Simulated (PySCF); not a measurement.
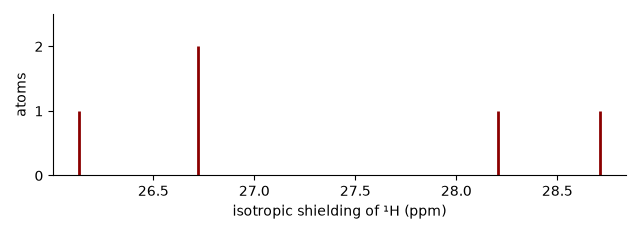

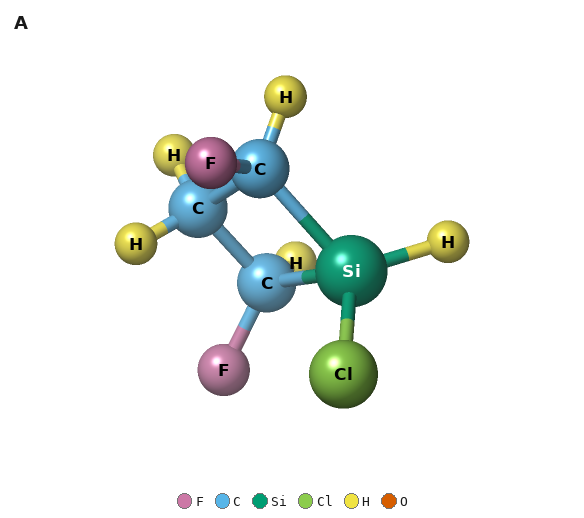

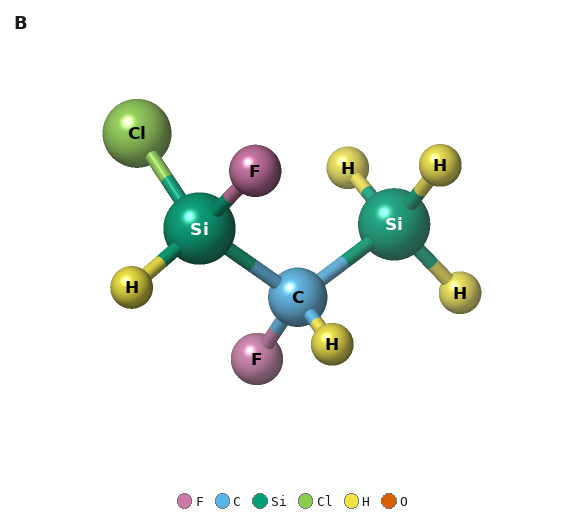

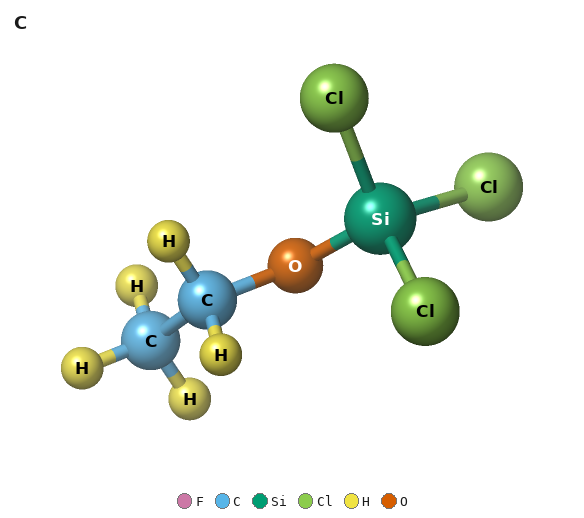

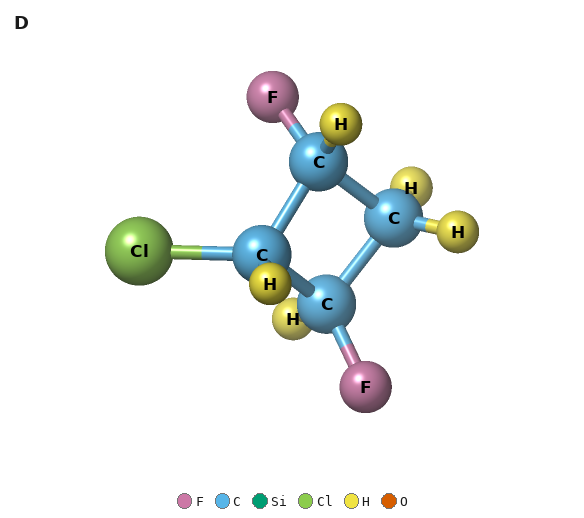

The sticks are computed shieldings of one of the molecules, for one fixed geometry (GFN2-xTB) with near-equal lines merged to their mean. Low shielding means a high chemical shift. Method: GIAO PBE0/pcSseg-1 NMR shielding, non-relativistic, gas phase (PySCF 2.14.0).

Match the spectrum to a structure.

Answer. A, `F[C@@H]1C[C@H](F)[Si@@H]1Cl`. Its 5 H atoms give lines at 26.13, 26.72 (2 atoms), 28.20, 28.71 ppm.

The geometry is semi-empirical. Around Si such bond lengths and angles can be off by a tenth of an ångström or more and by several degrees, and values that hang on the shape move with them.

Cost: 4 timed runs behind this (PBE0/pcSseg-1 NMR shielding; inputs of 11 to 12 atoms) took 11 to 24 s of wall time each, on one thread of Arm Neoverse V2. The hosts were shared, so the times are rough.
